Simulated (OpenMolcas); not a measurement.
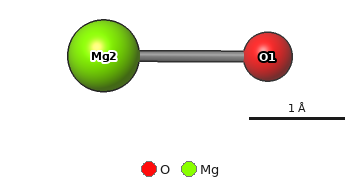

*The structure as given in the input (ball-and-stick view, seen on its broad side; atoms are numbered from 1 in the order of the input). Sticks mark near contacts.*

Bond lengths as drawn: Mg–O 1.73 Å.

## Excited-state calculation of MgO (part 1 of 2)

System: MgO (magnesium oxide).
Method: CASPT2/ANO-XS-VDZP, DKH2 (OpenMolcas 26.06).

The geometry comes from this level: PBE0-D4/def2-TZVP.

Input:
```
&GATEWAY
XBAS
O.ANO-XS-VDZP
Mg.ANO-XS-VDZP
End of Basis
ZMAT
O1
Mg2 1 1.73261
End of ZMAT
RICD
Finite
&SEWARD
Relativistic = R02E00
&RASSCF
FileOrb = $CurrDir/step2.RasOrb
Spin = 1
Nactel = 2 0 0
Inactive = 9
Ras2 = 2
CIRoot = 2 2 1
OrbListing = Nothing
OrbAppear = Compact
&CASPT2
XMultistate = all
IPEA = 0
Shift = 0.2
```

Launch command:
```bash
export MOLCAS_MEM=1860
pymolcas step15.inp > step15.log
```

Log:
```
--- Start Module: gateway ---

                                              &GATEWAY

                       available to each process: 1.9 GB of memory, 1 thread

++    Symmetry information:
      ---------------------

                    Character Table for C1

                             E
                    a        1  x, y, xy, Rz, z, xz, Ry, yz, Rx, I
--

++    Basis set information:
      ----------------------

      Basis set label: O.ANO-XS...3S2P1D.

      Electronic valence basis set:
      ------------------
      Associated Effective Charge   8.000000 au
      Associated Actual Charge      8.000000 au
      Nuclear Model: Finite nucleus - Gaussian distribution
        Gaussian exponent, Xi/bohr**(-2):  5.86314E+08

      Shell  nPrim  nBasis  Cartesian Spherical Contaminant
         s       8       3        X
         p       4       2        X
         d       1       1                 X

      Basis set label: MG.ANO-XS...4S2P1D.

      Electronic valence basis set:
      ------------------
      Associated Effective Charge  12.000000 au
      Associated Actual Charge     12.000000 au
      Nuclear Model: Finite nucleus - Gaussian distribution
        Gaussian exponent, Xi/bohr**(-2):  4.72543E+08

      Shell  nPrim  nBasis  Cartesian Spherical Contaminant
         s      11       4        X
         p       6       2        X
         d       1       1                 X
--

++    Molecular structure info:
      -------------------------

                    ************************************************
                    **** Cartesian Coordinates / bohr, angstrom ****
                    ************************************************

     Center  Label                x              y              z                     x              y              z
        1      O1               0.000000       0.000000       0.000000              0.000000       0.000000       0.000000
        2      MG2              0.000000       0.000000       3.274158              0.000000       0.000000       1.732610
--

            Nuclear Potential Energy             29.32051195 au

--- Stop Module: gateway /rc=_RC_ALL_IS_WELL_ ---

--- Start Module: seward ---

                                              &SEWARD

                       available to each process: 1.9 GB of memory, 1 thread

               SEWARD will generate:
                  Multipole Moment integrals up to order  2
                  Kinetic Energy integrals
                  Nuclear Attraction integrals (finite nuclei - Gaussian type)
                  One-Electron Hamiltonian integrals
                  Velocity integrals
                  Relativistic Douglas-Kroll-Hess integrals:
                    - Parametrization         : EXP
                    - DKH order of Hamiltonian: 2
                    - DKH order of Properties : 0
                         - multipole moment operators
                         - electric potential operators
                         - contact operators
                  Orbital angular momentum around (  0.0000   0.0000   1.9643 )
                  Velocity quadrupole around (  0.0000   0.0000   1.9643 )
                  RI decomposed two-electron repulsion integrals stored Cholesky style
                   - acCD auxiliary basis
                   - CD Threshold:   1.00E-04

                   Integrals are discarded if absolute value <: 1.00E-14
                   Integral cutoff threshold is set to       <: 1.00E-16

            Nuclear Potential Energy             29.32051195 au

      Basis set specifications :
      Symmetry species         a
      Basis functions           29

--- Stop Module: seward /rc=_RC_ALL_IS_WELL_ ---

--- Start Module: rasscf ---

                                              &RASSCF

                       available to each process: 1.9 GB of memory, 1 thread

      Header of the ONEINT file:
      --------------------------

      OrdInt status: non-squared

      Cartesian coordinates in angstrom:
      -----------------------------------------------------
      No.  Label        X            Y            Z
      -----------------------------------------------------
       1   O1         0.00000000   0.00000000   0.00000000
       2   MG2        0.00000000   0.00000000   1.73261000
      -----------------------------------------------------
      Nuclear repulsion energy =   29.32051195

++    Wave function specifications:
      -----------------------------

      Number of closed shell electrons          18
      Number of electrons in active shells       2
      Max number of holes in RAS1 space          0
      Max nr of electrons in RAS3 space          0
      Number of inactive orbitals                9
      Number of active orbitals                  2
      Number of secondary orbitals              18
      Spin quantum number                      0.0
      State symmetry                             1
--

++    Orbital specifications:
      -----------------------

      Symmetry species                           1
                                                 a
      Frozen orbitals                            0
      Inactive orbitals                          9
      Active orbitals                            2
      RAS1 orbitals                              0
      RAS2 orbitals                              2
      RAS3 orbitals                              0
      Secondary orbitals                        18
      Deleted orbitals                           0
      Number of basis functions                 29
--

++    CI expansion specifications:
      ----------------------------

      Number of CSFs                             3
      Number of spin combinations                3
      Number of determinants                     4
      Number of root(s) required                 2
      Root chosen for geometry opt.              2
      CI roots used                              1     2
      weights                                0.500 0.500
      highest root included in the CI            2
      max. size of the explicit Hamiltonian      3
--

++    Optimization specifications:
      ----------------------------

      RASSCF algorithm: LK RI/DF
      Maximum number of macro iterations       200
      Maximum number of SX iterations          100
      Threshold for RASSCF energy            1.000E-08
      Threshold for max MO rotation          1.000E-01
      Threshold for max BLB element          1.000E-04
      Level shift parameter                  5.000E-01
      Make Quasi-Newton update
--

      The MO-coefficients are taken from the file:
      step2.RasOrb
      Title: RASSCF average (pseudo-natural) orbitals

      Total molecular charge    0.00

      ************************************************************************************************************************
      *                                            Wave function control section                                             *
      ************************************************************************************************************************

                                         RASSCF iterations: Energy and convergence statistics
                                         ----------------------------------------------------

          iter iter root      energy       change     param      element    value   shift minimum  type update hh:mm:ss
 Nr of preliminary CI iterations:   1
        1   1    3    0  -274.56046330    0.00E+00   3.66E-06    9  14 1 -3.54E-06   0.15   0.00    SX    NO    0:00:00
        2   1    3    0  -274.56046330   -4.17E-11  -3.83E-06    8  11 1  3.26E-06   0.15   0.00    SX    NO    0:00:00
        3   1    3    0  -274.56046330   -3.15E-11   3.99E-06    8  11 1  3.39E-06   0.15   0.00    SX    NO    0:00:00
        4   1    3    0  -274.56046330   -3.31E-11  -4.16E-06    8  11 1  3.53E-06   0.15   0.00    SX    NO    0:00:00
      Convergence after  4 iterations
        5   1    3    0  -274.56046330   -3.52E-11  -4.16E-06    8  11 1  3.67E-06   0.15   0.00    SX    NO    0:00:00

      ************************************************************************************************************************
                                                      Wave function printout:
                       occupation of active orbitals, and spin coupling of open shells (u,d: Spin up or down)
      ************************************************************************************************************************

      Note: transformation to natural orbitals
      has been made, which may change the order of the CSFs.

      printout of CI-coefficients larger than  0.05 for root  1
      energy=    -274.687734
      conf/sym  11     Coeff  Weight
             1  20   0.51447 0.26468
             2  ud  -0.85558 0.73202
             3  02  -0.05742 0.00330

      printout of CI-coefficients larger than  0.05 for root  2
      energy=    -274.433193
      conf/sym  11     Coeff  Weight
             1  20   0.85030 0.72302
             2  ud   0.51767 0.26798
             3  02  -0.09491 0.00901

      Natural orbitals and occupation numbers for root  1
      sym 1:   1.611678   0.388322

      Natural orbitals and occupation numbers for root  2
      sym 1:   1.903127   0.096873

      ************************************************************************************************************************
      *                                                    Final results                                                     *
      ************************************************************************************************************************

++    Final optimization conditions:
      ------------------------------

      Average CI energy                            -274.56046330
      RASSCF energy for state  2                   -274.43319305
      Super-CI energy                                -0.00000000
      RASSCF energy change                           -0.00000000
      Max change in MO coefficients               4.412E-06
      Max non-diagonal density matrix element    -4.158E-06
      Maximum BLB matrix element                  3.673E-06
      (orbital pair   8,  11 in symmetry   1)
      Norm of electronic gradient            2.271E-01
--

      Final state energy(ies):
      ------------------------

::    RASSCF root number  1 Total energy:   -274.68773355
::    RASSCF root number  2 Total energy:   -274.43319305
      Von Neumann Entropy (Root   1) =  0.71009

      Mulliken population analysis for root number:  1
      -----------------------------------------------

++    Molecular charges:
      ------------------

      Mulliken charges per centre
      ---------------------------

                O1      MG2
      Total    8.8918 11.1082

      N-E     -0.8918  0.8918

      Total electronic charge=   20.000000

      Total            charge=   -0.000000
--

      Expectation values of various properties for root number:  1
      -----------------------------------------------------------

++    Molecular properties:
      ---------------------

      Charge (e):
                      =   -0.0000
      Dipole Moment (debye):
      Origin of the operator (angstrom)=    0.0000    0.0000    1.0394
                   X=  4.8707E-05               Y= -1.4205E-05               Z=  6.6314E+00           Total=  6.6314E+00
      Quadrupole Moment (debye*angstrom):
      Origin of the operator (angstrom)=    0.0000    0.0000    1.0394
                  XX= -1.4343E+01              XY= -2.7138E-09              XZ= -1.1726E-04              YY= -1.4343E+01
                  YZ=  3.4038E-05              ZZ= -1.5029E+01
      In traceless form (debye*angstrom)
                  XX=  3.4301E-01              XY= -4.0707E-09              XZ= -1.7590E-04              YY=  3.4301E-01
                  YZ=  5.1057E-05              ZZ= -6.8602E-01
--

      LoProp population analysis for root number:  1
      -----------------------------------------------

++    LoProp analysis:
      ----------------

++    Static properties:
      ------------------

      LoProp Charges per center

                   O1       MG2
      Nuclear      8.0000  12.0000
      Electronic  -8.9155 -11.0845

      Total       -0.9155   0.9155
--

      Natural Bond Order analysis for root number:  1

++    Natural Bond Order analysis
      ---------------------------
      Based on LoProp computed density
      -------------------------------------------------------------------------------------
      Atom A       Atom B       Bond Order
      -------------------------------------------------------------------------------------
      NBO located      0.920 non-bonded electrons on atom O1
      NBO located      0.999 non-bonded electrons on atom O1
      NBO located      1.000 non-bonded electrons on atom O1
      NBO located      1.000 non-bonded electrons on atom O1
      NBO located      1.000 non-bonded electrons on atom MG2
      NBO located      0.995 non-bonded electrons on atom MG2
      NBO located      0.997 non-bonded electrons on atom MG2
      NBO located      0.999 non-bonded electrons on atom MG2
      NBO located      0.999 non-bonded electrons on atom MG2
      The remaining    1.033 electrons are to be considered as diffuse
--

--

      Von Neumann Entropy (Root   2) =  0.27972

      Mulliken population analysis for root number:  2
      -----------------------------------------------

++    Molecular charges:
      ------------------

      Mulliken charges per centre
      ---------------------------

                O1      MG2
      Total    8.0749 11.9251

      N-E     -0.0749  0.0749

      Total electronic charge=   20.000000

      Total            charge=   -0.000000
--

      Expectation values of various properties for root number:  2
      -----------------------------------------------------------

++    Molecular properties:
      ---------------------

      Charge (e):
                      =   -0.0000
      Dipole Moment (debye):
      Origin of the operator (angstrom)=    0.0000    0.0000    1.0394
                   X=  2.8139E-05               Y= -8.1618E-06               Z= -1.4518E+00           Total=  1.4518E+00
      Quadrupole Moment (debye*angstrom):
      Origin of the operator (angstrom)=    0.0000    0.0000    1.0394
                  XX= -1.9753E+01              XY= -9.7889E-09              XZ= -3.0286E-04              YY= -1.9753E+01
                  YZ=  8.7402E-05              ZZ= -1.8062E+01
      In traceless form (debye*angstrom)
                  XX= -8.4542E-01              XY= -1.4683E-08              XZ= -4.5429E-04              YY= -8.4542E-01
                  YZ=  1.3110E-04              ZZ=  1.6908E+00
--
```

Time and hardware: the OpenMolcas run behind this (2 atoms in its input) needed 2.3 s on one thread of Arm Neoverse V1. The host was shared with other jobs.
